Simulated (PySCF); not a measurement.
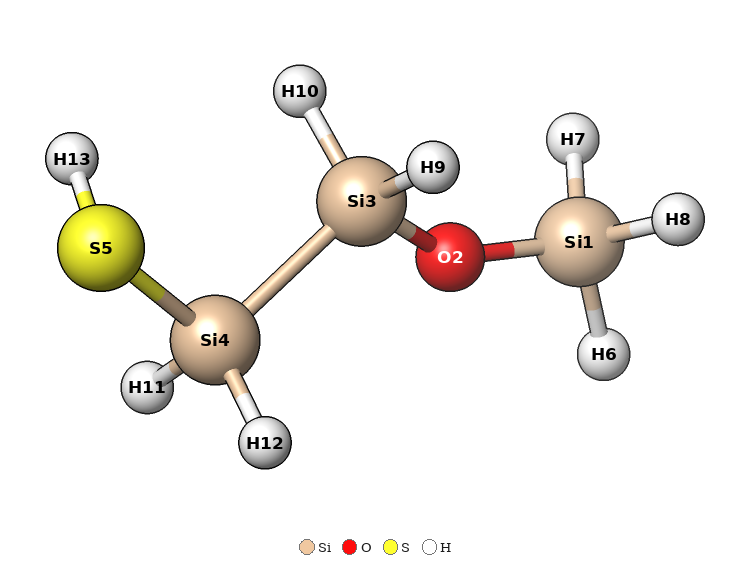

Computed geometry: PBE0-D3(BJ)/def2-SVP optimisation. No frequency run is at hand to confirm it as a minimum. Properties computed with delta-SCF UKS PBE, pcX-2 on the ionised atom, pcseg-1 elsewhere, spin-free X2C (PySCF 2.14.0).

Give the core-electron binding energies (to vacuum; p and d levels without spin–orbit splitting) of Si1 1s, Si1 2p, O2 1s, Si3 1s, Si3 2p, Si4 1s, Si4 2p, S5 1s, S5 2p.

| atom | level | binding energy (eV) |
| --- | --- | --- |
| Si1 | 1s | 1844.2 |
| Si1 | 2p | 107.1 |
| O2 | 1s | 536.8 |
| Si3 | 1s | 1843.7 |
| Si3 | 2p | 106.7 |
| Si4 | 1s | 1843.3 |
| Si4 | 2p | 106.5 |
| S5 | 1s | 2473.0 |
| S5 | 2p | 168.8 |

Timing: the PySCF run behind this (13 atoms in its input) needed 36 s (wall time) on one thread of Arm Neoverse V2, with a peak memory of 0.6 GiB. The host was shared with other jobs, which can slow a run.
